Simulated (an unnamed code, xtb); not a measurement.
**Ligand exchange: SiH2Br2 + SiH3I → SiH2(SiH3)Br + IBr**

Species: SiH2Br2 (dibromosilane) `Br[SiH2]Br`, singlet; SiH3I `[SiH3]I`, singlet; SiH2(SiH3)Br, singlet; IBr (iodine monobromide), singlet. The partners trade Br for SiH3: Si–Br and I–SiH3 bonds give way to Si–SiH3 and I–Br.

Shapes, held fixed at every level: PBE0-D4/def2-TZVP. Programs: unnamed code, xtb 6.7.1. The zero-point and thermal change to 298 K, harmonic and unscaled (PBE0-D4/def2-TZVP), is -1.7 kJ/mol.

| level | kind | ΔH(298 K) (kJ/mol) | less CCSD(T)/def2-TZVPP | core time (sum over the molecules) |
| --- | --- | --- | --- | --- |
| GFN0-xTB | semi-empirical | +240.8 | +27.9 | – |
| HF/def2-TZVPP | Hartree–Fock | +224.7 | +11.8 | – |
| PBE0-D4/def2-TZVPP | global hybrid | +201.9 | -11.0 | 21 s |
| r2SCAN0-D4/def2-TZVPP | global hybrid | +216.8 | +3.9 | 36 s |
| wB97X-V/def2-TZVPP | range-separated hybrid | +207.1 | -5.8 | 56 s |
| B2PLYP/def2-TZVPP | double hybrid | +209.6 | -3.3 | 36 s |
| MP2/def2-SVP | perturbation theory | +226.4 | +13.5 | – |
| CCSD(T)/def2-SVP | coupled cluster or CI | +207.3 | -5.6 | 21 s |
| CCSD(T)/def2-TZVPP | coupled cluster or CI | +212.9 | 0.0 | 4.6 min |

The highest level, CCSD(T)/def2-TZVPP, gives ΔH(298 K) = +212.9 kJ/mol; the levels span +201.9 to +240.8. The column of differences is taken from that level and isn't an error. No measured value is set beside it here. For atoms past krypton def2 sets carry core potentials with scalar relativity. Relativity is left out for Br. Outer-core shells of Br, I are correlated in most correlated rows, in sets that cover them unevenly. Core time is wall time times threads, on shared x86 and Arm servers, and rough.

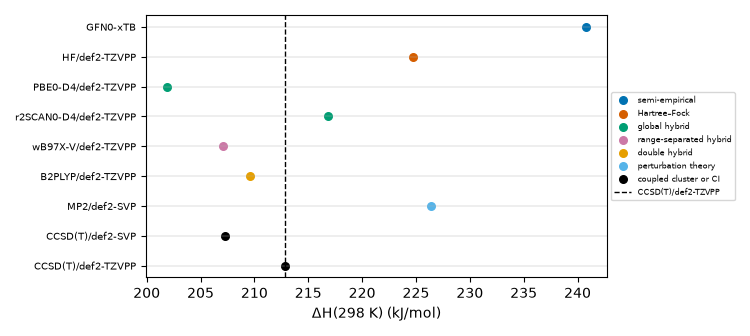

The values of the table, level by level.

Time and hardware: 46 timed runs behind this, on 1 to 4 threads of various AMD EPYC and Arm Neoverse processors (where recorded). For example: PBE0-D4/def2-TZVP vibrational analysis in the unnamed code (4 runs, 2 to 8 atoms), 6.5 s to 2.9 min each on 2 to 4 threads. Some hosts were shared with other jobs. The unnamed code was a development build.
